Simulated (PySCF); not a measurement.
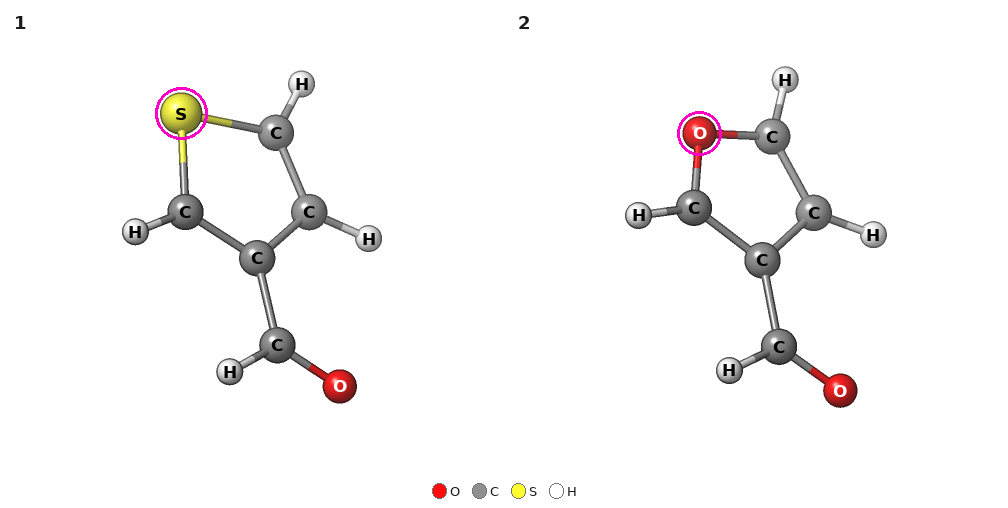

2 molecules with one skeleton, seen from the same side and at one scale; the atom that differs is circled. Charge 0, singlet. Computed geometries: PBE0-D3(BJ)/def2-SVP optimisations, one conformation each. Properties computed with PySCF 2.14.0.

One atom differs, called X below: S in panel 1, O in panel 2. Their formulas are C5H4OS (`O=Cc1ccsc1`), C5H4O2 (`O=Cc1ccoc1`).

In which is the mean length of X–C larger (PBE0-D3(BJ)/def2-SVP)?

Answer. In panel 1 (X = S).

In which is the Hirshfeld charge of X higher (PBE0/pcSseg-1)?

Answer. In panel 1 (X = S).

Give the values. With PBE0-D3(BJ)/def2-SVP: mean length of X–C (Å), angle C–X–C (°). With PBE0/pcSseg-1: dipole moment (D), HOMO energy (Kohn–Sham orbital) (eV), HOMO–LUMO gap (eV), Hirshfeld charge of X (e), mean GIAO shielding of the 2 C atoms bonded to X (ppm).

```json
{"quantity": "mean length of X–C (Å)", "1 (S)": "1.716", "2 (O)": "1.347", "2 − 1": "−0.369"}
{"quantity": "angle C–X–C (°)", "1 (S)": "92.1", "2 (O)": "107.6", "2 − 1": "+15.5"}
{"quantity": "dipole moment (D)", "1 (S)": "2.97", "2 (O)": "2.86", "2 − 1": "−0.11"}
{"quantity": "HOMO energy (Kohn–Sham orbital) (eV)", "1 (S)": "−7.53", "2 (O)": "−7.38", "2 − 1": "+0.15"}
{"quantity": "HOMO–LUMO gap (eV)", "1 (S)": "5.85", "2 (O)": "5.92", "2 − 1": "+0.07"}
{"quantity": "Hirshfeld charge of X (e)", "1 (S)": "0.13", "2 (O)": "−0.05", "2 − 1": "−0.18"}
{"quantity": "mean GIAO shielding of the 2 C atoms bonded to X (ppm)", "1 (S)": "45.1", "2 (O)": "33.1", "2 − 1": "−12.0"}
```

Wall times with 11 atoms in the input: PBE0/pcSseg-1 NMR shielding (2 runs), 11 to 12 s each; PBE0-D3(BJ)/def2-SVP geometry optimisation (2 runs), 41 to 52 s each. They ran on one thread (processor not recorded). Each time covers all that its run computed.
